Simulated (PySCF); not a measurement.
## Geometry relaxation of BSiPH6O

BSiPH6O, SMILES BP[SiH2]O, computed with PBE0-D3(BJ)/def2-SVP geometry optimisation, gas phase (PySCF 2.14.0).

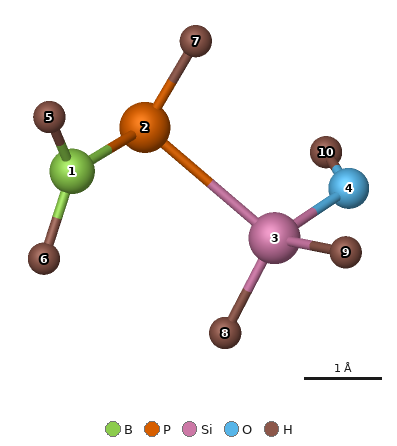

Fig. 1: The input geometry (ball-and-stick view, seen at a tilt; atoms are numbered from 1 in the order of the input). Bond lengths as drawn: B–H 1.14 to 1.19 Å, B–P 1.83 Å, H–O 0.97 Å, H–P 1.38 Å, H–Si 1.46 to 1.48 Å, O–Si 1.58 Å and P–Si 2.24 Å.

**Input**
```
{"job": {"xc": "PBE0", "basis": "def2-SVP", "d3": "d3bj", "grid": 1, "shake": 0.01, "kind": "geom"}, "charge": 0, "multiplicity": 1}
B      2.057790    -0.185120    -0.601560
P      0.510680    -0.977130    -0.022010
Si    -1.110870     0.573580     0.023260
O     -2.348090    -0.042530     0.786440
H      3.053520    -0.334790    -0.069150
H      1.991270     0.431830    -1.620190
H      0.754410    -1.195000     1.322240
H     -1.369090     0.895560    -1.372700
H     -0.816870     1.760060     0.864670
H     -2.672310    -0.947380     0.667950
```

The first line tells a small driver script what to run in PySCF; the rest is the geometry in Å.

Machine: 1 CPU thread, shared host.

Launched with:
```bash
OMP_NUM_THREADS=1 python <driver script> task.json out
```

**The program's output**
```
step   0  E = -733.89643273  max force = 0.053420
step   1  E = -733.90592300  max force = 0.014582
step   2  E = -733.90664646  max force = 0.004025
step   3  E = -733.90693872  max force = 0.002675
step   4  E = -733.90710241  max force = 0.002744
step   5  E = -733.90722748  max force = 0.002674
step   6  E = -733.90731465  max force = 0.001616
step   7  E = -733.90739475  max force = 0.001200
step   8  E = -733.90742835  max force = 0.000737
step   9  E = -733.90743583  max force = 0.000354
optimisation converged
```

**Trajectory as extended XYZ (Å, eV, eV/Å), 10 frames, from step=0 to step=9**
```
10
Properties=species:S:1:pos:R:3:forces:R:3 step=0 energy=-19970.33913
B     2.0578   -0.1851   -0.6016   -1.3762   0.3928  -0.9356
P     0.5107   -0.9771   -0.0220   -0.2036  -0.1010  -0.4892
Si   -1.1109    0.5736    0.0233    2.2016   0.8668  -0.5149
O    -2.3481   -0.0425    0.7864   -2.7469  -1.7950   1.4581
H     3.0535   -0.3348   -0.0692    1.6164  -0.3217   0.8708
H     1.9913    0.4318   -1.6202    0.0642   0.2312  -0.3288
H     0.7544   -1.1950    1.3222    0.0410  -0.2268   0.9154
H    -1.3691    0.8956   -1.3727   -0.0314   0.2802  -0.7207
H    -0.8169    1.7601    0.8647    0.2505   0.2009  -0.2021
H    -2.6723   -0.9474    0.6680    0.1846   0.4727  -0.0530
10
Properties=species:S:1:pos:R:3:forces:R:3 step=1 energy=-19970.59737
B     2.0334   -0.1419   -0.6284    0.2835  -0.0019   0.1539
P     0.5324   -0.9855    0.0458   -0.0452  -0.0423   0.2332
Si   -1.1112    0.5492    0.0843   -0.2198  -0.1766   0.1050
O    -2.4406   -0.1395    0.8503    0.5776   0.7499  -0.1048
H     3.1119   -0.3071   -0.0911   -0.1969   0.0021  -0.1426
H     1.9479    0.4848   -1.6530   -0.0314   0.0402  -0.0620
H     0.7961   -1.2080    1.4327   -0.0241   0.0293  -0.1750
H    -1.3576    0.9176   -1.3456   -0.0036  -0.0646   0.0335
H    -0.7478    1.7764    0.8398   -0.1041  -0.0482   0.1067
H    -2.7113   -0.9598    0.4463   -0.2361  -0.4877  -0.1478
10
Properties=species:S:1:pos:R:3:forces:R:3 step=2 energy=-19970.61706
B     2.0393   -0.1429   -0.6250    0.0510  -0.0064  -0.0171
P     0.5417   -0.9853    0.0681    0.0096   0.0308   0.0554
Si   -1.1024    0.5464    0.0857   -0.1593  -0.0892   0.0913
O    -2.4458   -0.1183    0.8281    0.1904   0.0588  -0.2070
H     3.1264   -0.3169   -0.1279   -0.0504  -0.0129  -0.0188
H     1.9295    0.4854   -1.6500   -0.0254   0.0135   0.0009
H     0.8072   -1.2045    1.4469    0.0121   0.0012  -0.0162
H    -1.3296    0.9041   -1.3474    0.0285  -0.0255  -0.0132
H    -0.7761    1.7695    0.8630   -0.0233  -0.0152   0.0513
H    -2.7370   -0.9514    0.4398   -0.0332   0.0449   0.0734
10
Properties=species:S:1:pos:R:3:forces:R:3 step=3 energy=-19970.62501
B     2.0364   -0.1444   -0.6307   -0.0818  -0.0068  -0.0635
P     0.5536   -0.9829    0.0989    0.0150   0.0498  -0.0153
Si   -1.0944    0.5412    0.0929   -0.0501  -0.0041   0.0377
O    -2.4575   -0.1030    0.7973   -0.0431  -0.1376  -0.1002
H     3.1313   -0.3269   -0.1665    0.0518  -0.0107   0.0268
H     1.8961    0.4872   -1.6516   -0.0078  -0.0095   0.0235
H     0.8324   -1.1961    1.4730    0.0366  -0.0080   0.0343
H    -1.2795    0.8896   -1.3480    0.0346   0.0071  -0.0178
H    -0.7980    1.7592    0.8912    0.0181  -0.0046   0.0033
H    -2.7671   -0.9377    0.4247    0.0269   0.1243   0.0713
10
Properties=species:S:1:pos:R:3:forces:R:3 step=4 energy=-19970.62947
B     2.0282   -0.1484   -0.6402   -0.0999  -0.0077  -0.0532
P     0.5657   -0.9768    0.1364    0.0163   0.0321  -0.0078
Si   -1.0902    0.5366    0.1071    0.0436   0.0322  -0.0177
O    -2.4764   -0.0968    0.7631   -0.1411  -0.1378  -0.0008
H     3.1366   -0.3292   -0.2093    0.0580  -0.0072   0.0321
H     1.8534    0.4758   -1.6600    0.0069  -0.0101   0.0110
H     0.8694   -1.1800    1.5067    0.0331  -0.0048   0.0262
H    -1.2212    0.8844   -1.3403    0.0199   0.0217  -0.0046
H    -0.8153    1.7481    0.9231    0.0212  -0.0009  -0.0099
H    -2.7972   -0.9276    0.3946    0.0420   0.0826   0.0248
10
Properties=species:S:1:pos:R:3:forces:R:3 step=5 energy=-19970.63287
B     2.0160   -0.1545   -0.6549   -0.0468  -0.0243  -0.0182
P     0.5797   -0.9639    0.1820   -0.0088   0.0117   0.0099
Si   -1.0891    0.5342    0.1278    0.0960   0.0311  -0.0516
O    -2.4996   -0.1006    0.7235   -0.1375  -0.0510   0.0642
H     3.1367   -0.3313   -0.2506    0.0280   0.0090   0.0105
H     1.8097    0.4468   -1.6818    0.0147  -0.0051   0.0042
H     0.9173   -1.1490    1.5478    0.0175   0.0070   0.0019
H    -1.1602    0.8924   -1.3217   -0.0025   0.0231   0.0079
H    -0.8377    1.7365    0.9647    0.0069  -0.0027  -0.0026
H    -2.8196   -0.9245    0.3444    0.0325   0.0012  -0.0262
10
Properties=species:S:1:pos:R:3:forces:R:3 step=6 energy=-19970.63524
B     2.0080   -0.1650   -0.6654    0.0094  -0.0118   0.0054
P     0.5884   -0.9500    0.2176   -0.0145  -0.0086   0.0233
Si   -1.0910    0.5355    0.1447    0.0831   0.0193  -0.0523
O    -2.5173   -0.1115    0.6913   -0.0695   0.0249   0.0746
H     3.1377   -0.3294   -0.2763   -0.0114   0.0046  -0.0021
H     1.7830    0.4096   -1.7028    0.0105   0.0002  -0.0084
H     0.9510   -1.1134    1.5802   -0.0021   0.0136  -0.0117
H    -1.1229    0.9125   -1.3014   -0.0137   0.0149   0.0106
H    -0.8608    1.7274    1.0021   -0.0060  -0.0072   0.0091
H    -2.8229   -0.9296    0.2913    0.0143  -0.0500  -0.0485
10
Properties=species:S:1:pos:R:3:forces:R:3 step=7 energy=-19970.63742
B     2.0029   -0.1771   -0.6743    0.0539  -0.0134   0.0177
P     0.5943   -0.9316    0.2488   -0.0199  -0.0139   0.0194
Si   -1.0952    0.5407    0.1596    0.0265  -0.0006  -0.0309
O    -2.5307   -0.1301    0.6600    0.0056   0.0617   0.0485
H     3.1361   -0.3325   -0.2885   -0.0293   0.0062  -0.0151
H     1.7714    0.3626   -1.7286    0.0010   0.0059  -0.0054
H     0.9745   -1.0662    1.6098   -0.0131   0.0165  -0.0163
H    -1.1010    0.9455   -1.2792   -0.0123   0.0047   0.0063
H    -0.8907    1.7179    1.0431   -0.0108  -0.0098   0.0163
H    -2.8084   -0.9433    0.2305   -0.0016  -0.0574  -0.0405
10
Properties=species:S:1:pos:R:3:forces:R:3 step=8 energy=-19970.63834
B     2.0049   -0.1862   -0.6764    0.0379   0.0047   0.0096
P     0.5947   -0.9211    0.2607   -0.0013  -0.0114   0.0059
Si   -1.0990    0.5452    0.1645   -0.0124  -0.0033  -0.0071
O    -2.5350   -0.1430    0.6450    0.0320   0.0374   0.0064
H     3.1385   -0.3352   -0.2906   -0.0230  -0.0049  -0.0058
H     1.7742    0.3361   -1.7395   -0.0046   0.0040  -0.0053
H     0.9765   -1.0358    1.6225   -0.0111   0.0086  -0.0061
H    -1.0996    0.9692   -1.2685   -0.0045  -0.0001   0.0022
H    -0.9097    1.7111    1.0661   -0.0050  -0.0073   0.0124
H    -2.7925   -0.9542    0.1973   -0.0080  -0.0275  -0.0122
10
Properties=species:S:1:pos:R:3:forces:R:3 step=9 energy=-19970.63854
B     2.0078   -0.1874   -0.6762    0.0122  -0.0031   0.0020
P     0.5946   -0.9170    0.2614    0.0003  -0.0007  -0.0047
Si   -1.1007    0.5471    0.1642   -0.0170  -0.0031   0.0043
O    -2.5348   -0.1482    0.6408    0.0182   0.0057  -0.0138
H     3.1390   -0.3406   -0.2875   -0.0030  -0.0002  -0.0016
H     1.7806    0.3307   -1.7426   -0.0029   0.0026   0.0029
H     0.9725   -1.0245    1.6245   -0.0035   0.0020  -0.0004
H    -1.1027    0.9783   -1.2665   -0.0004   0.0011   0.0007
H    -0.9169    1.7074    1.0741    0.0004  -0.0031   0.0054
H    -2.7862   -0.9597    0.1890   -0.0042  -0.0013   0.0051
```

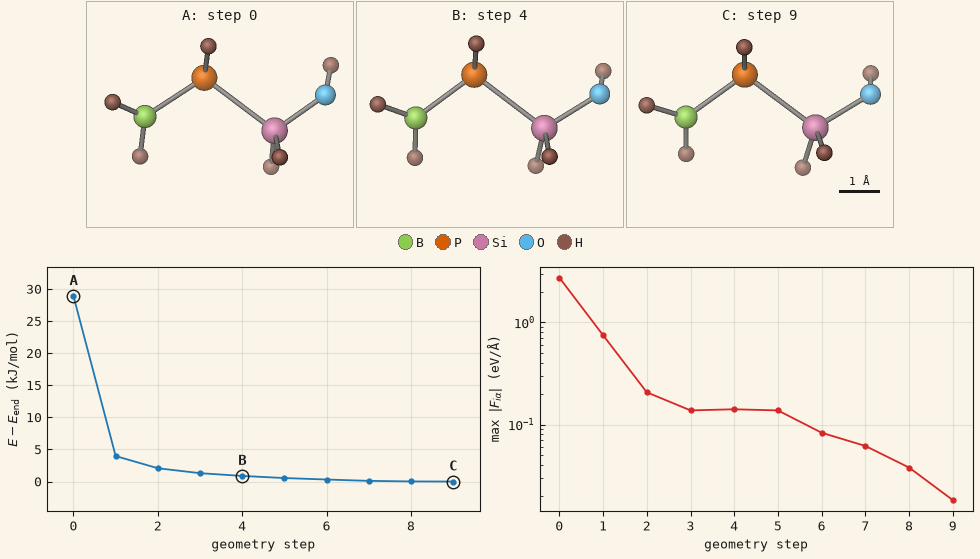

Fig. 2: Frames of the relaxation (ball-and-stick view, seen at a tilt) above the curves, on which the letters mark them (steps are counted from 0).

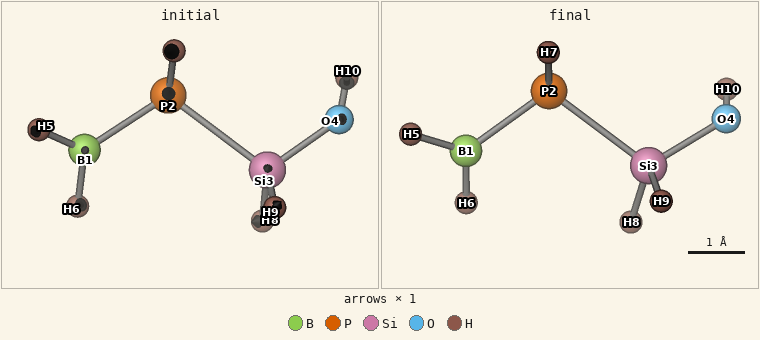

Fig. 3: Before (left) and after (right) the relaxation, at one scale (ball-and-stick view, seen at a tilt). The black arrows give the displacements, at true length. After 9 geometry steps the energy has fallen by 28.9 kJ/mol. Largest force component: 2.7 eV/Å at the start, 0.018 eV/Å at the end. H10 moves most after the best rigid fit: 0.45 Å. By element the largest moves are H 0.45 Å, P 0.31 Å, O 0.22 Å, Si 0.15 Å, B 0.12 Å. Distances before and after: Si3–O4 1.579 → 1.663 Å, B1–H5 1.139 → 1.206 Å, Si3–H8 1.456 → 1.494 Å, P2–H7 1.383 → 1.419 Å. Among the angles that change: Si3–O4–H10 124.6° → 116.3°, B1–P2–H7 103.1° → 108.3°, Si3–P2–H7 102.5° → 107.0°. (Atoms are counted from 1 in the order of the input.)

**Results in brief**

```json
{"quantity": "outcome", "value": "converged"}
{"quantity": "total energy", "value": "−733.907436 hartree"}
{"quantity": "dipole moment", "value": "0.74 D"}
{"quantity": "point group", "value": "C1"}
{"quantity": "wall time", "value": "36 s"}
{"quantity": "peak memory", "value": "0.39 GiB"}
```

Hardware: one thread of Intel Xeon Platinum 8259CL. The machine was shared with other jobs.
